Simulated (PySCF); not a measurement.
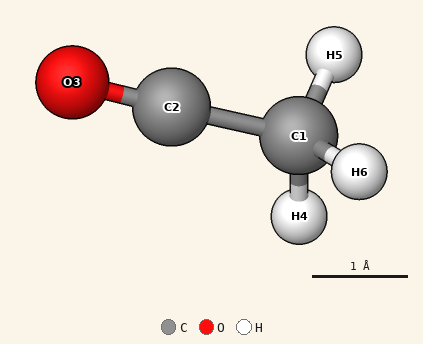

The input geometry (ball-and-stick view, seen at a tilt; atoms are numbered from 1 in the order of the input).

NMR shielding calculation, with input and output: C2H3O (charge +1)

The run: NMR shielding calculation of C2H3O, charge +1, SMILES CC#[O+]. Method and program: GIAO B97-D/pcSseg-1 NMR shielding, non-relativistic, gas phase (PySCF 2.14.0).

The geometry comes from this level: GFN2-xTB, MD frame at 10500 fs, 400 K. Figures and captions count atoms from 1; the log counts them from 0 in places.

The input
```
{"job": {"kind": "nmr", "xc": "B97-D", "basis": "pcSseg-1", "pop": false}, "charge": 1, "multiplicity": 1}
C     -7.953802   -11.040368    -1.462960
C     -7.224088   -12.219527    -1.761617
O     -6.632525   -13.131309    -1.973491
H     -8.827751   -11.301302    -0.844857
H     -7.323555   -10.426569    -0.752924
H     -8.431165   -10.548346    -2.341819
```

The first line tells a small driver script what to run in PySCF; the rest is the geometry in Å.

Hardware: 1 CPU thread, shared host.

Launched with:
```bash
OMP_NUM_THREADS=1 python <driver script> task.json out
```

The program's output
```
coarse grid: 5120 points
cycle   1  E = -152.6640000018  dE =  7.280e-01  |g| = 7.278e-01  |ddm| = 2.139e+00
cycle   2  E = -151.7385360719  dE =  9.255e-01  |g| = 2.266e+00  |ddm| = 1.436e+00
cycle   3  E = -152.7594772103  dE = -1.021e+00  |g| = 2.132e-01  |ddm| = 1.120e+00
cycle   4  E = -152.7704759328  dE = -1.100e-02  |g| = 8.551e-02  |ddm| = 2.174e-01
cycle   5  E = -152.7722389943  dE = -1.763e-03  |g| = 6.914e-03  |ddm| = 5.293e-02
cycle   6  E = -152.7722518510  dE = -1.286e-05  |g| = 5.356e-04  |ddm| = 5.658e-03
cycle   7  E = -152.7722519195  dE = -6.853e-08  |g| = 3.402e-04  |ddm| = 8.683e-04
final grid: 49744 points
cycle   8  E = -152.8076225125  dE = -3.848e-05  |g| = 5.998e-03  |ddm| = 1.568e-02
cycle   9  E = -152.8075969566  dE =  2.556e-05  |g| = 1.279e-02  |ddm| = 9.599e-03
cycle  10  E = -152.8076279432  dE = -3.099e-05  |g| = 3.943e-03  |ddm| = 7.120e-03
cycle  11  E = -152.8076308231  dE = -2.880e-06  |g| = 3.156e-04  |ddm| = 2.171e-03
cycle  12  E = -152.8076308476  dE = -2.448e-08  |g| = 4.359e-05  |ddm| = 2.309e-04
cycle  13  E = -152.8076308479  dE = -2.744e-10  |g| = 2.613e-05  |ddm| = 5.079e-05
```

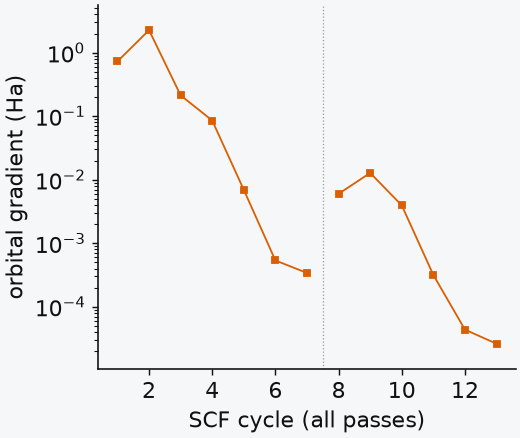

Convergence of the self-consistent field: orbital gradient against the SCF cycle. The dotted line marks the change from a coarse to the final integration grid. The first 7 cycles use a coarse grid, the final grid takes over at cycle 8, and the field converges after 13 cycles in all.

```
converged SCF energy = -152.8076308479

GIAO shielding tensors (ppm)
atom      isotropic    diamagn.    paramagn.     s11        s22        s33       span
  0 C      180.965     241.595     -60.629    164.872    168.063    209.961     45.089
  1 C       30.889     252.922    -222.033    -92.767    -89.613    275.047    367.814
  2 O      -14.289     390.524    -404.813   -210.733   -195.488    363.353    574.086
  3 H       27.493      -0.726      28.219     23.434     24.528     34.517     11.082
  4 H       26.688      54.719     -28.030     22.297     23.966     33.802     11.504
  5 H       26.835      26.050       0.785     22.474     23.812     34.218     11.744
```

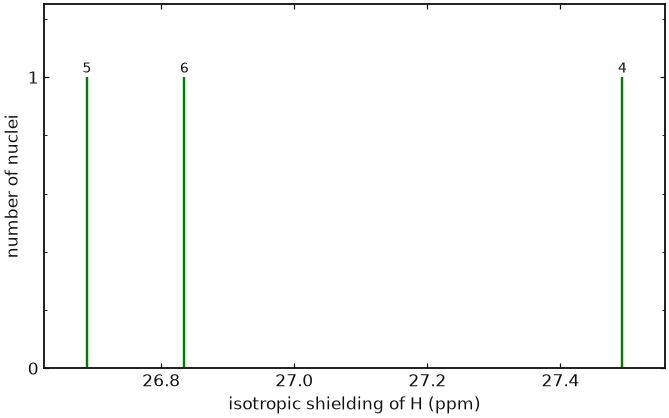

Isotropic shieldings of the hydrogen nuclei in this fixed geometry, labelled by atom number; shielding grows to the right, so chemical shift grows to the left. The least shielded is H5 (26.7 ppm), the most shielded H4 (27.5 ppm).

Key numbers

| quantity | value |
| --- | --- |
| outcome | converged |
| total energy | −152.807631 hartree |
| HOMO | −17.17 eV |
| LUMO | −9.48 eV |
| isotropic shielding, C | 30.9 to 181.0 ppm |
| isotropic shielding, O | −14.3 ppm |
| isotropic shielding, H | 26.7 to 27.5 ppm |
| wall time | 2.6 s |
| peak memory | 0.38 GiB |

Hardware: one thread of Intel Xeon at 2.6 GHz. The machine was shared with other jobs.
